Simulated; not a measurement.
Al₂SbP: molecular dynamics (part 1 of 3)

Al₂SbP (16 atoms in the cell), computed with DFT, r2SCAN, plane waves, PAW, no spin polarisation.

The structure was built on a prototype by a generator; it need not be a known phase. The geometry comes from this level: r2SCAN. It belongs to a series of runs on one base structure; here: NVT, Langevin thermostat at 300 K.

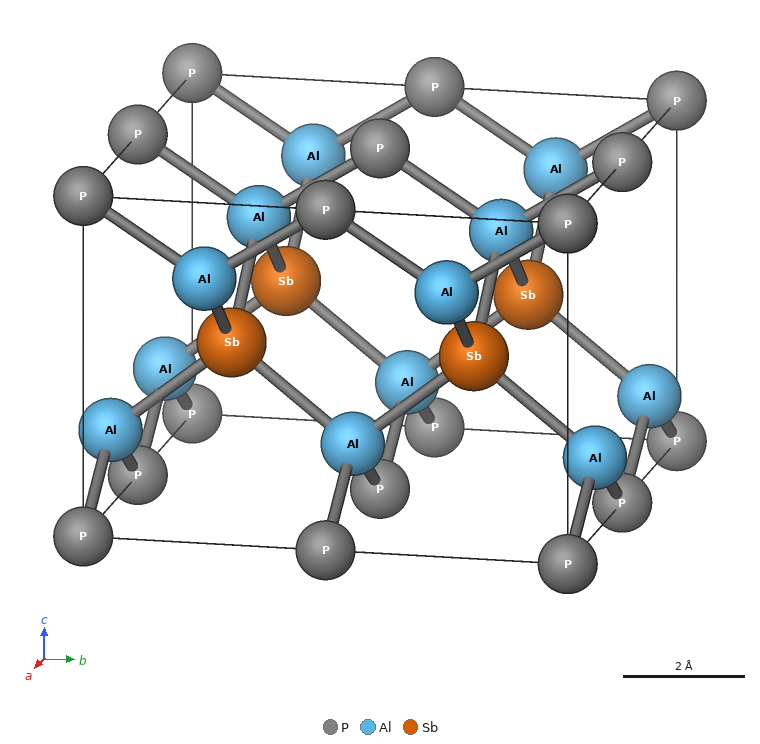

Figure 1. The structure as given in the input (ball-and-stick view of the cell of the calculation, seen slightly off an axis). An atom can appear more than once, as a periodic image.

Input file:
```yaml
crystal:
  lattice:
    - [8.2275795575, 0.0, 0.0]
    - [0.0, 8.2275795575, 0.0]
    - [0.0, 0.0, 5.832621801]
  atoms:
    - { symbol: P, position: [0.0, 0.0, 0.0] }
    - { symbol: Al, position: [0.0, 0.25, 0.7775894587] }
    - { symbol: Sb, position: [0.25, 0.25, 0.5] }
    - { symbol: Al, position: [0.25, 0.0, 0.2224105413] }
    - { symbol: P, position: [0.0, 0.5, 0.0] }
    - { symbol: Al, position: [0.0, 0.75, 0.7775894587] }
    - { symbol: Sb, position: [0.25, 0.75, 0.5] }
    - { symbol: Al, position: [0.25, 0.5, 0.2224105413] }
    - { symbol: P, position: [0.5, 0.0, 0.0] }
    - { symbol: Al, position: [0.5, 0.25, 0.7775894587] }
    - { symbol: Sb, position: [0.75, 0.25, 0.5] }
    - { symbol: Al, position: [0.75, 0.0, 0.2224105413] }
    - { symbol: P, position: [0.5, 0.5, 0.0] }
    - { symbol: Al, position: [0.5, 0.75, 0.7775894587] }
    - { symbol: Sb, position: [0.75, 0.75, 0.5] }
    - { symbol: Al, position: [0.75, 0.5, 0.2224105413] }
kpoints:
  mp_grid: { grid: [2, 2, 2] }
hamiltonian:
  xc: r2scan
scf:
  occupations: { method: fermi_dirac, width: 0.026 }
md:
  ensemble: nvt_langevin
  temperature: 300
  timestep: 2.0
  n_steps: 20
  initial_velocities: maxwell_boltzmann
  seed: 4552
```

Launch command:
```bash
dft run input.yaml --threads 4 --pin off --max-ram 3686MiB --backend cpu --events-out ev --progress --plain --runs-dir out
```

Log:
```
Warning: md: disabling space-group detection — thermal motion breaks the input geometry's symmetry, so no spatial operation reduces the k-mesh or symmetrises the density; time reversal is kept, so that k and −k are solved as one point where they differ and the mesh holds both, and exact exchange and, on two spinor components, a DFT+U term hold to it where the run has them: on two components no moment then forms, and a state that bears one, which a typed moment (crystal.atoms[].spin; refused beside efield: under a hybrid functional) reaches, can lie lower, under hf by electronvolts; crystal.symmetry.detect: false (a key that needs symmetry detection or time reversal refuses this as the deck is read) with time_reversal: false beside it drops time reversal too
Engine: dft, aarch64-unknown-linux-gnu
Pseudopotentials: kind: paw
Pseudopotential: P, paw, valence charge 5, recommended cutoff 500 eV (meta_gga), P.paw
Pseudopotential: Al, paw, valence charge 3, recommended cutoff 500 eV (meta_gga), Al.paw
Pseudopotential: Sb, paw, valence charge 15, recommended cutoff 500 eV (meta_gga), Sb.paw
Functional definition: r2SCAN
  parameter k0 = 0.174
  parameter k1 = 0.065
  parameter a1 = 4.9479
  exchange = r2scan_x(k0 = k0, k1 = k1, a1 = a1)
  correlation = r2scan_c
Crystal: 16 atoms, lattice volume = 394.828 Å³
Basis set: ecut = 500 eV, 10017 PW (Γ), exchange–correlation on 256×256×180 points (64 copies of the dense FFT grid, shifted against one another)
Bands: 68, of which v1, the nominal top of the filled ones, is band 52 counted from 1 (51 counted from 0)
Symmetry: 1 space group operations
k-points: 8
Non-local potential: P, projectors of the file, l = 0: 2, l = 1: 2, l = 2: 2
Non-local potential: Al, projectors of the file, l = 0: 2, l = 1: 2, l = 2: 1
Non-local potential: Sb, projectors of the file, l = 0: 2, l = 1: 2, l = 2: 2, l = 3: 2
PAW form: soft (Blöchl's): semilocal exchange-correlation on the pseudo side does not see the compensation charge
PAW frozen core: P, regenerated for the run's functional (the file was generated under x = pbe(κ = 0.804, μ = 0.2195149727645171), c = pbe(β = 0.06672455060314922))
PAW frozen core: Al, regenerated for the run's functional (the file was generated under x = pbe(κ = 0.804, μ = 0.2195149727645171), c = pbe(β = 0.06672455060314922))
PAW frozen core: Sb, regenerated for the run's functional (the file was generated under x = pbe(κ = 0.804, μ = 0.2195149727645171), c = pbe(β = 0.06672455060314922))
PAW one-centre angular grid: P, 302 points (default); XC on 160 Gauss nodes
PAW one-centre angular grid: Al, 302 points (default); XC on 160 Gauss nodes
PAW one-centre angular grid: Sb, 590 points (default); XC on 160 Gauss nodes
Initial density: superposition of atomic densities (neutral atoms: chi_scale 0, normalization atom), corrected by the library's trained network
Initial wavefunctions: pseudopotential atomic-orbital guess
Functional: x = r2scan, c = r2scan; τ floored in thin density (d = 2e-4 eV/Å³)
SCF iter   1: F=—  HF=-33362.826890 eV  |F-HF|=—  |Δ(HF+E_count)|=         —  Δρ=4.07e-3  dr2=9.88e-2  dr2_τ=7.08e-2  ethr=1.77e-3  ⟨swp⟩=8.8  Hψ=2668  notcnv=0  defer=5
preconditioner: auto → Resta (q_TF=auto, 2.184 Å⁻¹)  ε∞=4.2  [insulator: Δε(μ)=0.995 eV  Ē_g=8.337 eV  σ=0.026 eV  W_gap=1.00  n_scr=68 (ndim 8)  ℏωp=15.0 eV  f_vac=0.001  D(μ)=0.00/eV (n_scr^D=0)  ε∞_Penn≈4.2]
SCF iter   2: F=—  HF=-33363.004685 eV  |F-HF|=—  |Δ(HF+E_count)|=   1.78e-1  Δρ=2.21e-3  dr2=2.75e-2  dr2_τ=2.64e-4  ethr=9.50e-5  ⟨swp⟩=4.0  Hψ=1368  notcnv=0  defer=72
SCF iter   3: F=—  HF=-33363.002093 eV  |F-HF|=—  |Δ(HF+E_count)|=   2.59e-3  Δρ=7.99e-4  dr2=2.18e-3  dr2_τ=9.18e-5  ethr=2.64e-5  ⟨swp⟩=2.8  Hψ=853  notcnv=0  defer=8
automatic band count: iteration 3 solves 60 bands in place of 68: the levels show a gap, and the empty bands left out lie too high to hold charge; the band table lists the bands solved (type scf.n_extra_bands for more)
SCF iter   4: F=—  HF=-33363.002119 eV  |F-HF|=—  |Δ(HF+E_count)|=   2.59e-5  Δρ=2.10e-4  dr2=1.38e-4  dr2_τ=3.38e-6  ethr=2.09e-6  ⟨swp⟩=2.5  Hψ=895  notcnv=0  defer=8
SCF iter   5: F=—  HF=-33363.002164 eV  |F-HF|=—  |Δ(HF+E_count)|=   4.54e-5  Δρ=4.53e-5  dr2=1.15e-5  dr2_τ=4.36e-7  ethr=1.32e-7  ⟨swp⟩=2.0  Hψ=679  notcnv=0  defer=8
SCF iter   6: F=—  HF=-33363.002239 eV  |F-HF|=—  |Δ(HF+E_count)|=   7.47e-5  Δρ=1.50e-5  dr2=8.56e-7  dr2_τ=2.10e-8  ethr=1.10e-8  ⟨swp⟩=2.0  Hψ=728  notcnv=0  defer=8
SCF iter   7: F=—  HF=-33363.002239 eV  |F-HF|=—  |Δ(HF+E_count)|=   3.55e-7  Δρ=2.36e-6  dr2=2.86e-8  dr2_τ=4.27e-10  ethr=8.23e-10  ⟨swp⟩=2.0  Hψ=896  notcnv=0  defer=8
SCF iter   8: F=-33363.002239 eV  HF=-33363.002239 eV  |F-HF|=4.37e-11  |Δ(HF+E_count)|=   1.48e-8  Δρ=3.67e-7  dr2=6.35e-10  dr2_τ=3.33e-11  ethr=1.54e-11  ⟨swp⟩=5.0  Hψ=1759  notcnv=0
SCF 1 converged in 8 iterations: F = -33363.002239 eV  dr2 = 6.35e-10
  greatest PAW one-centre occupation: 0.993 electrons in one spin orbital (limit 2), on the Sb atom at site 14 (counted from 0), in its partial waves of l = 2
md step     0: t =     0.00 fs  T =   281.3 K  F+E_penalty+E_count = -33363.00223918 eV  E_kin = 0.581670 eV  (8 SCF iters)
Initial density: handed on by an earlier stage of this run
Initial wavefunctions: those handed on with the density
iter 1 solved again at ethr=1.39e-6 eV; its pass at ethr=3.10e-3 eV (dr2=1.45e-3 eV) is discarded
SCF iter   1: F=—  HF=-33362.993768 eV  |F-HF|=—  |Δ(HF+E_count)|=         —  Δρ=5.82e-4  dr2=1.86e-3  dr2_τ=2.15e-3  ethr=1.39e-6  ⟨swp⟩=3.8  Hψ=2960  notcnv=0
automatic band count: iteration 1 solves 60 bands in place of 68: the levels show a gap, and the empty bands left out lie too high to hold charge; the band table lists the bands solved (type scf.n_extra_bands for more)
preconditioner: auto → Resta (q_TF=auto, 2.184 Å⁻¹)  ε∞=4.9  [insulator: Δε(μ)=0.947 eV  Ē_g=7.540 eV  σ=0.026 eV  W_gap=1.00  n_scr=68 (ndim 8)  ℏωp=15.0 eV  f_vac=0.000  D(μ)=0.00/eV (n_scr^D=0)  ε∞_Penn≈4.9]
SCF iter   2: F=—  HF=-33362.995226 eV  |F-HF|=—  |Δ(HF+E_count)|=   1.46e-3  Δρ=3.50e-4  dr2=5.25e-4  dr2_τ=5.15e-6  ethr=1.39e-6  ⟨swp⟩=2.0  Hψ=730  notcnv=0
SCF iter   3: F=—  HF=-33362.995279 eV  |F-HF|=—  |Δ(HF+E_count)|=   5.33e-5  Δρ=6.86e-5  dr2=1.96e-5  dr2_τ=1.62e-6  ethr=5.04e-7  ⟨swp⟩=2.0  Hψ=698  notcnv=0
SCF iter   4: F=—  HF=-33362.995284 eV  |F-HF|=—  |Δ(HF+E_count)|=   5.58e-6  Δρ=1.99e-5  dr2=1.69e-6  dr2_τ=9.11e-8  ethr=1.89e-8  ⟨swp⟩=2.0  Hψ=896  notcnv=0
SCF iter   5: F=—  HF=-33362.995359 eV  |F-HF|=—  |Δ(HF+E_count)|=   7.40e-5  Δρ=5.00e-6  dr2=1.42e-7  dr2_τ=4.40e-9  ethr=1.63e-9  ⟨swp⟩=2.8  Hψ=886  notcnv=0
SCF iter   6: F=-33362.995359 eV  HF=-33362.995359 eV  |F-HF|=3.03e-9  |Δ(HF+E_count)|=   9.43e-8  Δρ=1.13e-6  dr2=7.23e-9  dr2_τ=1.14e-10  ethr=1.54e-11  ⟨swp⟩=6.0  Hψ=1908  notcnv=0
SCF 2 converged in 6 iterations: F = -33362.995359 eV  dr2 = 7.23e-9
  greatest PAW one-centre occupation: 0.993 electrons in one spin orbital (limit 2), on the Sb atom at site 10 (counted from 0), in its partial waves of l = 2
md step     1: t =     2.00 fs  T =   298.7 K  F+E_penalty+E_count = -33362.99535864 eV  E_kin = 0.617755 eV  (6 SCF iters)
[... from here on the SCF iterations and repeated set-up lines of each step are left out, up to the last step ...]
SCF 3 converged in 6 iterations: F = -33362.974482 eV  dr2 = 7.21e-9
md step     2: t =     4.00 fs  T =   293.8 K  F+E_penalty+E_count = -33362.97448195 eV  E_kin = 0.607641 eV  (6 SCF iters)
SCF 4 converged in 6 iterations: F = -33362.940050 eV  dr2 = 6.77e-9
md step     3: t =     6.00 fs  T =   290.8 K  F+E_penalty+E_count = -33362.94004999 eV  E_kin = 0.601436 eV  (6 SCF iters)
SCF 5 converged in 6 iterations: F = -33362.896574 eV  dr2 = 5.76e-9
md step     4: t =     8.00 fs  T =   232.3 K  F+E_penalty+E_count = -33362.89657405 eV  E_kin = 0.480445 eV  (6 SCF iters)
SCF 6 converged in 5 iterations: F = -33362.849516 eV  dr2 = 2.00e-9
md step     5: t =    10.00 fs  T =   210.6 K  F+E_penalty+E_count = -33362.84951630 eV  E_kin = 0.435506 eV  (5 SCF iters)
SCF 7 converged in 5 iterations: F = -33362.800149 eV  dr2 = 2.16e-9
md step     6: t =    12.00 fs  T =   183.7 K  F+E_penalty+E_count = -33362.80014888 eV  E_kin = 0.379889 eV  (5 SCF iters)
SCF 8 converged in 5 iterations: F = -33362.751335 eV  dr2 = 1.63e-9
md step     7: t =    14.00 fs  T =   159.3 K  F+E_penalty+E_count = -33362.75133485 eV  E_kin = 0.329479 eV  (5 SCF iters)
SCF 9 converged in 4 iterations: F = -33362.704735 eV  dr2 = 1.37e-8
md step     8: t =    16.00 fs  T =   141.2 K  F+E_penalty+E_count = -33362.70473535 eV  E_kin = 0.291947 eV  (4 SCF iters)
SCF 10 converged in 5 iterations: F = -33362.664363 eV  dr2 = 2.30e-9
md step     9: t =    18.00 fs  T =   136.9 K  F+E_penalty+E_count = -33362.66436281 eV  E_kin = 0.283176 eV  (5 SCF iters)
SCF 11 converged in 6 iterations: F = -33362.632893 eV  dr2 = 2.11e-9
md step    10: t =    20.00 fs  T =   137.2 K  F+E_penalty+E_count = -33362.63289328 eV  E_kin = 0.283751 eV  (6 SCF iters)
SCF 12 converged in 5 iterations: F = -33362.611311 eV  dr2 = 1.71e-9
md step    11: t =    22.00 fs  T =   137.9 K  F+E_penalty+E_count = -33362.61131104 eV  E_kin = 0.285127 eV  (5 SCF iters)
SCF 13 converged in 5 iterations: F = -33362.602857 eV  dr2 = 2.75e-9
md step    12: t =    24.00 fs  T =   150.3 K  F+E_penalty+E_count = -33362.60285673 eV  E_kin = 0.310865 eV  (5 SCF iters)
SCF 14 converged in 5 iterations: F = -33362.607536 eV  dr2 = 1.26e-9
md step    13: t =    26.00 fs  T =   162.5 K  F+E_penalty+E_count = -33362.60753625 eV  E_kin = 0.336073 eV  (5 SCF iters)
SCF 15 converged in 5 iterations: F = -33362.618522 eV  dr2 = 1.55e-9
md step    14: t =    28.00 fs  T =   159.2 K  F+E_penalty+E_count = -33362.61852238 eV  E_kin = 0.329319 eV  (5 SCF iters)
SCF 16 converged in 5 iterations: F = -33362.631301 eV  dr2 = 2.53e-9
md step    15: t =    30.00 fs  T =   179.2 K  F+E_penalty+E_count = -33362.63130102 eV  E_kin = 0.370596 eV  (5 SCF iters)
SCF 17 converged in 5 iterations: F = -33362.648758 eV  dr2 = 2.18e-9
md step    16: t =    32.00 fs  T =   181.2 K  F+E_penalty+E_count = -33362.64875761 eV  E_kin = 0.374651 eV  (5 SCF iters)
SCF 18 converged in 5 iterations: F = -33362.670274 eV  dr2 = 2.87e-9
md step    17: t =    34.00 fs  T =   193.9 K  F+E_penalty+E_count = -33362.67027352 eV  E_kin = 0.401057 eV  (5 SCF iters)
SCF 19 converged in 5 iterations: F = -33362.686840 eV  dr2 = 1.47e-9
md step    18: t =    36.00 fs  T =   202.9 K  F+E_penalty+E_count = -33362.68684035 eV  E_kin = 0.419532 eV  (5 SCF iters)
SCF 20 converged in 4 iterations: F = -33362.697968 eV  dr2 = 1.46e-8
md step    19: t =    38.00 fs  T =   218.7 K  F+E_penalty+E_count = -33362.69796848 eV  E_kin = 0.452273 eV  (4 SCF iters)
iter 1 solved again at ethr=1.32e-6 eV; its pass at ethr=3.10e-3 eV (dr2=1.37e-3 eV) is discarded
SCF iter   1: F=—  HF=-33362.704488 eV  |F-HF|=—  |Δ(HF+E_count)|=         —  Δρ=4.71e-4  dr2=1.67e-3  dr2_τ=1.20e-3  ethr=1.32e-6  ⟨swp⟩=3.4  Hψ=2987  notcnv=0
automatic band count: iteration 1 solves 60 bands in place of 68: the levels show a gap, and the empty bands left out lie too high to hold charge; the band table lists the bands solved (type scf.n_extra_bands for more)
preconditioner: auto → Resta (q_TF=auto, 2.184 Å⁻¹)  ε∞=5.0  [insulator: Δε(μ)=0.771 eV  Ē_g=7.521 eV  σ=0.026 eV  W_gap=1.00  n_scr=68 (ndim 8)  ℏωp=15.0 eV  f_vac=0.000  D(μ)=0.00/eV (n_scr^D=0)  ε∞_Penn≈5.0]
SCF iter   2: F=—  HF=-33362.705453 eV  |F-HF|=—  |Δ(HF+E_count)|=   9.65e-4  Δρ=2.83e-4  dr2=3.98e-4  dr2_τ=3.38e-6  ethr=1.32e-6  ⟨swp⟩=2.0  Hψ=692  notcnv=0
SCF iter   3: F=—  HF=-33362.705517 eV  |F-HF|=—  |Δ(HF+E_count)|=   6.36e-5  Δρ=6.73e-5  dr2=1.92e-5  dr2_τ=7.49e-7  ethr=3.82e-7  ⟨swp⟩=2.0  Hψ=660  notcnv=0
SCF iter   4: F=—  HF=-33362.705522 eV  |F-HF|=—  |Δ(HF+E_count)|=   5.05e-6  Δρ=1.69e-5  dr2=1.34e-6  dr2_τ=9.88e-8  ethr=1.85e-8  ⟨swp⟩=2.0  Hψ=840  notcnv=0
SCF iter   5: F=—  HF=-33362.705601 eV  |F-HF|=—  |Δ(HF+E_count)|=   7.91e-5  Δρ=4.35e-6  dr2=1.19e-7  dr2_τ=4.20e-9  ethr=1.29e-9  ⟨swp⟩=2.0  Hψ=856  notcnv=0
SCF iter   6: F=-33362.705601 eV  HF=-33362.705601 eV  |F-HF|=2.36e-9  |Δ(HF+E_count)|=   5.95e-8  Δρ=1.08e-6  dr2=6.83e-9  dr2_τ=1.10e-10  ethr=1.54e-11  ⟨swp⟩=6.0  Hψ=2053  notcnv=0
SCF 21 converged in 6 iterations: F = -33362.705601 eV  dr2 = 6.83e-9
md step    20: t =    40.00 fs  T =   246.9 K  F+E_penalty+E_count = -33362.70560085 eV  E_kin = 0.510618 eV  (6 SCF iters)
NSCF: frozen V_eff on 8 k-points
the band table was solved once a step of the walk had ended and its energy, with any forces and stress, was formed, with the checks that follow a solve (2366 applications of the Hamiltonian). They found nothing against the state; the energy, forces and stress were not computed again (output.eigenvalues in the input reference)
iter 1 solved again at ethr=6.57e-12 eV; its pass at ethr=3.10e-3 eV (dr2=6.83e-9 eV) is discarded
SCF iter   1: F=—  HF=-33362.705601 eV  |F-HF|=—  |Δ(HF+E_count)|=         —  Δρ=1.08e-6  dr2=6.83e-9  dr2_τ=1.10e-10  ethr=6.57e-12  ⟨swp⟩=6.0  Hψ=2513  notcnv=0  defer=2
preconditioner: auto → Resta (q_TF=auto, 2.184 Å⁻¹)  ε∞=4.2  [insulator: Δε(μ)=0.772 eV  Ē_g=8.311 eV  σ=0.026 eV  W_gap=1.00  n_scr=68 (ndim 8)  ℏωp=15.0 eV  f_vac=0.000  D(μ)=0.00/eV (n_scr^D=0)  ε∞_Penn≈4.2]
SCF iter   2: F=-33362.705601 eV  HF=-33362.705601 eV  |F-HF|=1.45e-9  |Δ(HF+E_count)|=   1.97e-9  Δρ=6.91e-7  dr2=2.72e-9  dr2_τ=1.76e-11  ethr=6.57e-12  ⟨swp⟩=7.0  Hψ=1919  notcnv=0
SCF 22 converged in 2 iterations: F = -33362.705601 eV  dr2 = 2.72e-9
```

The r2SCAN dynamics run behind this (16 atoms in its input) took 3.2 min on 4 threads of Arm Neoverse V1, with a peak memory of 1.9 GiB. The host was shared, and the program was a development build.
